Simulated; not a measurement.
# 10 HF in a periodic box: molecular dynamics

Aim: see how the packed molecules move, order and perhaps react. The start is relaxed first. Runs: 300 steps of 0.5 fs under a Langevin thermostat at 250 K; 400 steps of 0.5 fs at constant energy, with velocities drawn for 250 K. The molecules were packed at random to 0.977 g/cm³.

All numbers below are computed with an electronic-structure code (DFT LDA, plane waves, PAW, scalar-relativistic, no spin polarisation).

## (1) The structure to begin with

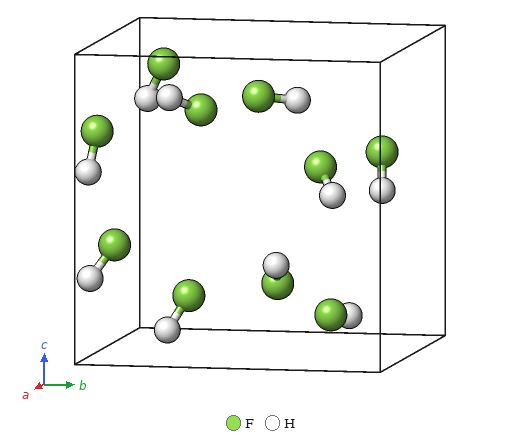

The starting structure, seen slightly off an axis (fluorine green, hydrogen white). Each atom of the cell is drawn once.

The coordinates stand in the first input below.

## (2) Preparing the start

The input, input.yaml:

```yaml
accuracy: low
crystal:
  lattice:
    - [6.979532, 0.0, 0.0]
    - [0.0, 6.979532, 0.0]
    - [0.0, 0.0, 6.979532]
  atoms:
    - { symbol: F, position: [0.826932, 0.0210202, 0.7152945] }
    - { symbol: H, position: [0.8571562, -0.0015178, 0.5869119] }
    - { symbol: F, position: [0.8882088, 0.3740112, 0.8002395] }
    - { symbol: H, position: [0.9806936, 0.2903002, 0.8486401] }
    - { symbol: F, position: [0.0613847, 0.5888326, 0.523609] }
    - { symbol: H, position: [0.1513757, 0.6472201, 0.4436333] }
    - { symbol: F, position: [0.5952148, 0.5626101, 0.2102342] }
    - { symbol: H, position: [0.7063203, 0.58115, 0.2824521] }
    - { symbol: F, position: [0.7149883, 0.0540956, 0.336277] }
    - { symbol: H, position: [0.7582563, -0.0166751, 0.2312867] }
    - { symbol: F, position: [0.478827, 0.4750977, 0.798075] }
    - { symbol: H, position: [0.407975, 0.5870953, 0.779633] }
    - { symbol: F, position: [0.3084955, 0.1282899, 0.8734094] }
    - { symbol: H, position: [0.2792084, 0.0693014, 0.7569354] }
    - { symbol: F, position: [0.3244885, 0.846537, 0.6095817] }
    - { symbol: H, position: [0.3895302, 0.8608903, 0.4935337] }
    - { symbol: F, position: [0.1380089, 0.6389387, 0.0568004] }
    - { symbol: H, position: [0.0094219, 0.6718257, 0.0398473] }
    - { symbol: F, position: [0.4547127, 0.2417659, 0.1464606] }
    - { symbol: H, position: [0.5129065, 0.1836401, 0.0409217] }
basis:
  ecutwfc: 420.0
kpoints:
  mp_grid: { grid: [1, 1, 1] }
hamiltonian:
  xc: lda
scf:
  occupations: { method: fermi_dirac, width: 0.02 }
  lower_state_search: "off"
relax:
  f_tol: 0.3
  max_steps: 15
  adjacent_minimum: "off"
```

Run with:

```
> dft run input.yaml --threads 1 --pin off --max-ram 3072MiB --backend cpu --events-out ev --progress --plain --runs-dir out
```

Output (excerpt; [...] marks lines left out):

```text
Warning: RAYON_NUM_THREADS=1 ignored (pool sized by the plan → 1); use --threads N
[...]
Pseudopotentials: kind: paw
Pseudopotential: F, paw, valence charge 7, recommended cutoff 420 eV (normal), F.paw
Pseudopotential: H, paw, valence charge 1, recommended cutoff 420 eV (normal), H.paw
Functional definition: SPW92
[...]
Crystal: 20 atoms, lattice volume = 340.000 Å³
Basis set: ecut = 420 eV, 6667 PW (Γ)
Bands: 60, of which v1, the nominal top of the filled ones, is band 40 counted from 1 (39 counted from 0)
Symmetry: 1 space group operations
Space group: P1 (ITA 1), of the structure as read, at distance tolerance 7.0e-5 Å
k-points: 1
[...]
SCF iter   1: F=—  HF=-8091.866839 eV  |F-HF|=—  |Δ(HF+E_count)|=         —  Δρ=7.33e-3  dr2=1.38e-1  ethr=1.77e-3  ⟨swp⟩=6.0  Hψ=258  notcnv=0  defer=4
[...]
relax step   1: F+E_penalty+E_count = -8091.80394088 eV  Δ(F+E_penalty+E_count) = +0.000e0 eV  max|allowed force component| = 7.392e-1 eV/Å  Δτ_max = 0.0000 Å  (6 SCF iters, dr2 threshold 1.00e-4 eV, accepted)
[...]
relax step   4: F+E_penalty+E_count = -8093.34990123 eV  Δ(F+E_penalty+E_count) = -3.681e-1 eV  max|allowed force component| = 2.312e0 eV/Å  Δτ_max = 0.1982 Å  (6 SCF iters, dr2 threshold 1.00e-4 eV, accepted)
[...]
relax step   5: F+E_penalty+E_count = -8093.73311352 eV  Δ(F+E_penalty+E_count) = -3.832e-1 eV  max|allowed force component| = 1.619e0 eV/Å  Δτ_max = 0.1935 Å  (6 SCF iters, dr2 threshold 1.00e-4 eV, accepted)
```

## (3) More of the same log: start relaxed

The log, continued:

```text
preconditioner: auto → Resta (q_TF=auto, 2.144 Å⁻¹)  ε∞=2.0  [insulator: Δε(μ)=6.376 eV  Ē_g=18.067 eV  σ=0.020 eV  W_gap=1.00  n_scr=56 (ndim 8)  ℏωp=18.0 eV  f_vac=0.454  D(μ)=0.00/eV (n_scr^D=0)  ε∞_Penn≈2.0  vacuum switching on, ρ_ref=2.4e-2 e/Å³]
relax step   6: F+E_penalty+E_count = -8094.07931552 eV  Δ(F+E_penalty+E_count) = -3.462e-1 eV  max|allowed force component| = 1.343e0 eV/Å  Δτ_max = 0.1911 Å  (6 SCF iters, dr2 threshold 1.00e-4 eV, accepted)
preconditioner: auto → Resta (q_TF=auto, 2.144 Å⁻¹)  ε∞=2.0  [insulator: Δε(μ)=6.465 eV  Ē_g=18.254 eV  σ=0.020 eV  W_gap=1.00  n_scr=56 (ndim 8)  ℏωp=18.0 eV  f_vac=0.468  D(μ)=0.00/eV (n_scr^D=0)  ε∞_Penn≈2.0  vacuum switching on, ρ_ref=2.4e-2 e/Å³]
relax step   7: F+E_penalty+E_count = -8094.43948696 eV  Δ(F+E_penalty+E_count) = -3.602e-1 eV  max|allowed force component| = 1.172e0 eV/Å  Δτ_max = 0.1954 Å  (6 SCF iters, dr2 threshold 1.00e-4 eV, accepted)
preconditioner: auto → Resta (q_TF=auto, 2.144 Å⁻¹)  ε∞=2.0  [insulator: Δε(μ)=6.467 eV  Ē_g=18.368 eV  σ=0.020 eV  W_gap=1.00  n_scr=56 (ndim 8)  ℏωp=18.0 eV  f_vac=0.479  D(μ)=0.00/eV (n_scr^D=0)  ε∞_Penn≈2.0  vacuum switching on, ρ_ref=2.4e-2 e/Å³]
relax step   8: F+E_penalty+E_count = -8094.74527356 eV  Δ(F+E_penalty+E_count) = -3.058e-1 eV  max|allowed force component| = 1.311e0 eV/Å  Δτ_max = 0.1958 Å  (5 SCF iters, dr2 threshold 1.00e-4 eV, accepted)
preconditioner: auto → Resta (q_TF=auto, 2.144 Å⁻¹)  ε∞=1.9  [insulator: Δε(μ)=6.390 eV  Ē_g=18.490 eV  σ=0.020 eV  W_gap=1.00  n_scr=56 (ndim 8)  ℏωp=18.0 eV  f_vac=0.488  D(μ)=0.00/eV (n_scr^D=0)  ε∞_Penn≈1.9  vacuum switching on, ρ_ref=2.5e-2 e/Å³]
relax step   9: F+E_penalty+E_count = -8095.06533351 eV  Δ(F+E_penalty+E_count) = -3.201e-1 eV  max|allowed force component| = 1.094e0 eV/Å  Δτ_max = 0.1952 Å  (5 SCF iters, dr2 threshold 1.00e-4 eV, accepted)
preconditioner: auto → Resta (q_TF=auto, 2.144 Å⁻¹)  ε∞=1.9  [insulator: Δε(μ)=6.402 eV  Ē_g=18.691 eV  σ=0.020 eV  W_gap=1.00  n_scr=56 (ndim 8)  ℏωp=18.0 eV  f_vac=0.498  D(μ)=0.00/eV (n_scr^D=0)  ε∞_Penn≈1.9  vacuum switching on, ρ_ref=2.5e-2 e/Å³]
relax step  10: F+E_penalty+E_count = -8095.45183605 eV  Δ(F+E_penalty+E_count) = -3.865e-1 eV  max|allowed force component| = 6.381e-1 eV/Å  Δτ_max = 0.1936 Å  (6 SCF iters, dr2 threshold 1.00e-4 eV, accepted)
preconditioner: auto → Resta (q_TF=auto, 2.144 Å⁻¹)  ε∞=1.9  [insulator: Δε(μ)=6.395 eV  Ē_g=18.898 eV  σ=0.020 eV  W_gap=1.00  n_scr=56 (ndim 8)  ℏωp=18.0 eV  f_vac=0.506  D(μ)=0.00/eV (n_scr^D=0)  ε∞_Penn≈1.9  vacuum switching on, ρ_ref=2.6e-2 e/Å³]
relax step  11: F+E_penalty+E_count = -8095.85122178 eV  Δ(F+E_penalty+E_count) = -3.994e-1 eV  max|allowed force component| = 4.914e-1 eV/Å  Δτ_max = 0.1953 Å  (6 SCF iters, dr2 threshold 1.00e-4 eV, accepted)
preconditioner: auto → Resta (q_TF=auto, 2.144 Å⁻¹)  ε∞=1.9  [insulator: Δε(μ)=6.450 eV  Ē_g=19.029 eV  σ=0.020 eV  W_gap=1.00  n_scr=56 (ndim 8)  ℏωp=18.0 eV  f_vac=0.513  D(μ)=0.00/eV (n_scr^D=0)  ε∞_Penn≈1.9  vacuum switching on, ρ_ref=2.6e-2 e/Å³]
relax step  12: F+E_penalty+E_count = -8096.14287657 eV  Δ(F+E_penalty+E_count) = -2.917e-1 eV  max|allowed force component| = 5.359e-1 eV/Å  Δτ_max = 0.1913 Å  (8 SCF iters, accepted)
preconditioner: auto → Resta (q_TF=auto, 2.144 Å⁻¹)  ε∞=1.9  [insulator: Δε(μ)=6.492 eV  Ē_g=19.168 eV  σ=0.020 eV  W_gap=1.00  n_scr=56 (ndim 8)  ℏωp=18.0 eV  f_vac=0.519  D(μ)=0.00/eV (n_scr^D=0)  ε∞_Penn≈1.9  vacuum switching on, ρ_ref=2.7e-2 e/Å³]
relax step  13: F+E_penalty+E_count = -8096.34478456 eV  Δ(F+E_penalty+E_count) = -2.019e-1 eV  max|allowed force component| = 2.960e-1 eV/Å  Δτ_max = 0.2000 Å  (6 SCF iters, dr2 threshold 1.00e-4 eV, accepted)
preconditioner: auto → Resta (q_TF=auto, 2.144 Å⁻¹)  ε∞=1.9  [insulator: Δε(μ)=6.571 eV  Ē_g=19.144 eV  σ=0.020 eV  W_gap=1.00  n_scr=56 (ndim 8)  ℏωp=18.0 eV  f_vac=0.518  D(μ)=0.00/eV (n_scr^D=0)  ε∞_Penn≈1.9  vacuum switching on, ρ_ref=2.7e-2 e/Å³]
relax step  14: F+E_penalty+E_count = -8096.34478632 eV  Δ(F+E_penalty+E_count) = -1.759e-6 eV  max|allowed force component| = 2.962e-1 eV/Å  Δτ_max = 0.0000 Å  (3 SCF iters, accepted)
Free energy (F): -8096.344786 eV
Harris-Foulkes:  -8096.344786 eV  (|F-HF|=2.20e-8)
Internal energy: -8096.344786 eV  (E = F + TS)
E sigma→0 (E₀):  -8096.344786 eV
Fermi energy:    -2.504324 eV
--- Per-component energies (eV) ---
  E_band       = -1071.443563
[...]
  E_kinetic    = 2173.352160
  E_local      = -9957.930118  (includes V_loc(G=0)·N_el)
  E_nonlocal   = 773.763883
  E_hartree    = 3863.579909
  E_xc         = -855.913229
  E_vxc        = -1108.879231  (∫ρ·V_xc dr)
  E_paw        = -1882.261501  (= ΣΔE_a)
  E_vpaw       = -678.920627  (= ΣTr[D̂ρ^β])
  E_aug_tail   = 0.010723  (compensation charges beyond the density's cutoff)
  E_ewald      = -2212.079131
  E_core_change = 1.132517  (= ΣΔE_core)
  E_smearing   = -0.000000  (= −TS)
  E_closure    = -0.000000  (closes the sum)
  Σ components = -8096.344786   (vs F -8096.344786, Δ=0.00e0)
--- Forces (eV/Å), atoms counted from 1 ---
  atom   1  F     -0.07525895    -0.00914876    -0.14651577
  atom   2  H      0.07639518    -0.00525665     0.07872155
  atom   3  F     -0.14854139     0.07006994     0.00309697
  atom   4  H      0.29623301     0.08409422     0.15677417
  atom   5  F     -0.05633516     0.02781063    -0.11206587
  atom   6  H     -0.10582197    -0.08102606    -0.10495653
  atom   7  F      0.25696890     0.01589392     0.21010502
  atom   8  H      0.03963088     0.06741476    -0.15110078
  atom   9  F     -0.12934103    -0.05168851     0.09645863
  atom  10  H     -0.07850616    -0.02196686    -0.02419561
  atom  11  F     -0.03255640     0.00966860     0.08152652
  atom  12  H      0.05729333    -0.03137911     0.00939228
  atom  13  F     -0.03635145    -0.05868017    -0.01772995
  atom  14  H     -0.01690935    -0.00226597    -0.05293543
  atom  15  F     -0.02791578     0.09795441     0.06677792
  atom  16  H      0.06295835     0.02290931    -0.06557936
  atom  17  F      0.04700049     0.02753977     0.12971031
  atom  18  H     -0.12126973    -0.18674998    -0.16414304
  atom  19  F      0.03446313    -0.06889910     0.10318143
  atom  20  H     -0.04206460     0.09355118    -0.09663741
  max |Σ_I F_I| component: 1.54e-4 eV/Å
--- Relaxed structure (14 steps of the walk, 14 accepted, 0 SCFs on fresh bases) ---
  F+E_penalty+E_count = -8096.34478632 eV   max|allowed force component| = 2.962e-1 eV/Å
  atoms:
    - { symbol: F, position: [0.9253020622693885, 0.04146999091611518, 0.6807073519669373] }
    - { symbol: H, position: [0.8209069541211862, 0.03224552031149756, 0.5911279599316576] }
    - { symbol: F, position: [0.9830788376890208, 0.3625607201319945, 0.8721948990745827] }
    - { symbol: H, position: [1.0649880248309782, 0.25147969767985323, 0.8272280312651829] }
    - { symbol: F, position: [-0.03615661679160874, 0.6022306115773749, 0.35692180726338363] }
    - { symbol: H, position: [0.05083761053607105, 0.5969890840159785, 0.24056241404450746] }
    - { symbol: F, position: [0.6682900127956276, 0.7270430616810156, 0.26079887325999307] }
    - { symbol: H, position: [0.7943283947138257, 0.6602535994497952, 0.30592739951201353] }
    - { symbol: F, position: [0.6487486895784857, -0.0045521726839275675, 0.4517265505144711] }
    - { symbol: H, position: [0.6608801814295989, -0.12325222205659427, 0.3549253377948663] }
    - { symbol: F, position: [0.43137772268187136, 0.501478541514472, 0.8609907184680274] }
    - { symbol: H, position: [0.3453215451423101, 0.5603358607953509, 0.9489855685928389] }
    - { symbol: F, position: [0.2437688505764004, 0.15510904945276047, 0.8263949254426202] }
    - { symbol: H, position: [0.27856486580387724, 0.0568362905838053, 0.7236712926372654] }
    - { symbol: F, position: [0.34347748627647673, 0.9324477068388756, 0.5946714664717484] }
    - { symbol: H, position: [0.4712622303594507, 0.9666421426908454, 0.5389157172112037] }
    - { symbol: F, position: [0.1390737612287952, 0.5800996485538126, 0.06705318038765391] }
    - { symbol: H, position: [0.06763650881212925, 0.4792588629606598, -0.021988965305150068] }
    - { symbol: F, position: [0.503638133598154, 0.19655771180932705, 0.10378532133169587] }
    - { symbol: H, position: [0.43878004434796103, 0.22919539377698797, -0.0108233498654988] }
```

Wall time 30 s (1 thread of Arm Neoverse N1, shared host); peak memory 0.32 GiB.

The steps of the relaxation:

```
step  energy from step 1 (eV/cell)  largest force component (eV/Å)
   1                        0.0000                          0.7392
   2                       -0.6542                          2.1433
   3                       -1.1779                          1.9463
   4                       -1.5460                          2.3117
   5                       -1.9292                          1.6186
   6                       -2.2754                          1.3425
   7                       -2.6355                          1.1722
   8                       -2.9413                          1.3114
   9                       -3.2614                          1.0939
  10                       -3.6479                          0.6381
  11                       -4.0473                          0.4914
  12                       -4.3389                          0.5359
  13                       -4.5408                          0.2960
  14                       -4.5408                          0.2962
```

Step 1 is the start. Step 14 solves the same geometry again.

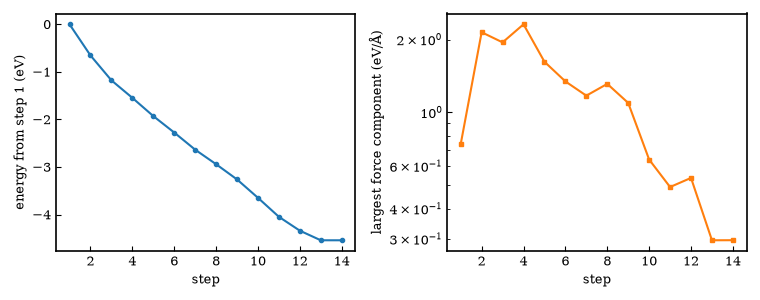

Energy and largest force along the relaxation.

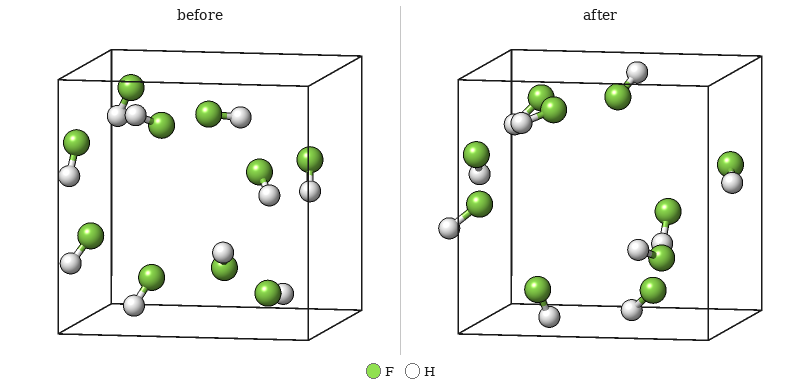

The structure before (left) and after (right), drawn at the same scale. Each atom of the cell is drawn once.

Largest move: H6, 1.62 Å.

## (4) Run 1

300 steps of 0.5 fs under a Langevin thermostat at 250 K, from the relaxed start.

The input, input.yaml:

```yaml
accuracy: low
crystal:
  lattice:
    - [6.979532, 0.0, 0.0]
    - [0.0, 6.979532, 0.0]
    - [0.0, 0.0, 6.979532]
  atoms:
    - { symbol: F, position: [0.92530206, 0.04146999, 0.68070735] }
    - { symbol: H, position: [0.82090695, 0.03224552, 0.59112796] }
    - { symbol: F, position: [0.98307884, 0.36256072, 0.8721949] }
    - { symbol: H, position: [1.06498802, 0.2514797, 0.82722803] }
    - { symbol: F, position: [-0.03615662, 0.60223061, 0.35692181] }
    - { symbol: H, position: [0.05083761, 0.59698908, 0.24056241] }
    - { symbol: F, position: [0.66829001, 0.72704306, 0.26079887] }
    - { symbol: H, position: [0.79432839, 0.6602536, 0.3059274] }
    - { symbol: F, position: [0.64874869, -0.00455217, 0.45172655] }
    - { symbol: H, position: [0.66088018, -0.12325222, 0.35492534] }
    - { symbol: F, position: [0.43137772, 0.50147854, 0.86099072] }
    - { symbol: H, position: [0.34532155, 0.56033586, 0.94898557] }
    - { symbol: F, position: [0.24376885, 0.15510905, 0.82639493] }
    - { symbol: H, position: [0.27856487, 0.05683629, 0.72367129] }
    - { symbol: F, position: [0.34347749, 0.93244771, 0.59467147] }
    - { symbol: H, position: [0.47126223, 0.96664214, 0.53891572] }
    - { symbol: F, position: [0.13907376, 0.58009965, 0.06705318] }
    - { symbol: H, position: [0.06763651, 0.47925886, -0.02198897] }
    - { symbol: F, position: [0.50363813, 0.19655771, 0.10378532] }
    - { symbol: H, position: [0.43878004, 0.22919539, -0.01082335] }
basis:
  ecutwfc: 420.0
kpoints:
  mp_grid: { grid: [1, 1, 1] }
hamiltonian:
  xc: lda
scf:
  occupations: { method: fermi_dirac, width: 0.02 }
  lower_state_search: "off"
md:
  timestep: 0.5
  n_steps: 300
  ensemble: nvt_langevin
  temperature: 250.0
  initial_velocities: maxwell_boltzmann
  seed: 419677
  friction: 0.02
```

Run with:

```
> dft run input.yaml --threads 1 --pin off --max-ram 3072MiB --backend cpu --events-out ev --progress --plain --runs-dir out
```

Output (excerpt; [...] marks lines left out):

```text
Warning: md: disabling space-group detection — thermal motion breaks the input geometry's symmetry, so no spatial operation reduces the k-mesh or symmetrises the density; time reversal is kept, so that k and −k are solved as one point where they differ and the mesh holds both, and exact [...]
Warning: RAYON_NUM_THREADS=1 ignored (pool sized by the plan → 1); use --threads N
[...]
[... 3 set-up lines as earlier in the session ...]
[...]
md step     2: t =     1.00 fs  T =   218.6 K  F+E_penalty+E_count = -8096.32586769 eV  E_kin = 0.565189 eV  (6 SCF iters)
[...]
md step     4: t =     2.00 fs  T =   204.8 K  F+E_penalty+E_count = -8096.27867335 eV  E_kin = 0.529347 eV  (6 SCF iters)
[...]
md step     6: t =     3.00 fs  T =   192.8 K  F+E_penalty+E_count = -8096.24860518 eV  E_kin = 0.498395 eV  (4 SCF iters)
[...]
md step     8: t =     4.00 fs  T =   186.1 K  F+E_penalty+E_count = -8096.23729662 eV  E_kin = 0.481119 eV  (4 SCF iters)
md step     9: t =     4.50 fs  T =   185.5 K  F+E_penalty+E_count = -8096.23303616 eV  E_kin = 0.479572 eV  (5 SCF iters)
md step    10: t =     5.00 fs  T =   201.7 K  F+E_penalty+E_count = -8096.22790731 eV  E_kin = 0.521362 eV  (6 SCF iters)
```

## (5) The output, continued: dynamics from the start

The log, continued (excerpt; [...] marks lines left out):

```text
md step    11: t =     5.50 fs  T =   208.1 K  F+E_penalty+E_count = -8096.22034566 eV  E_kin = 0.537853 eV  (5 SCF iters)
[...]
md step    27: t =    13.50 fs  T =   205.5 K  F+E_penalty+E_count = -8096.12568577 eV  E_kin = 0.531142 eV  (5 SCF iters)
[...]
md step    43: t =    21.50 fs  T =   230.1 K  F+E_penalty+E_count = -8096.16748649 eV  E_kin = 0.594726 eV  (5 SCF iters)
[...]
  atom   3  F     -0.53929919     0.20732291    -0.26463159
  atom   4  H      0.48141425    -0.66109147     0.06427076
  atom   5  F     -0.10127842     0.10441742     0.56786543
  atom   6  H      0.13823993    -0.23304345    -0.40127232
  atom   7  F     -0.54403303     0.26626532    -0.66166697
  atom   8  H      0.42407117    -0.38874317     0.22858004
[...]
--- MD trajectory: 300 steps, t = 0.0 → 150.0 fs ---
  final state: T = 213.9 K   F+E_penalty+E_count = -8096.34501078 eV   E_kin = 0.553092 eV
```

Run time: 7.6 min. Hardware: 1 thread of Arm Neoverse N1, shared host; peak memory 0.33 GiB.

(Part 1 of 3 ends here.)
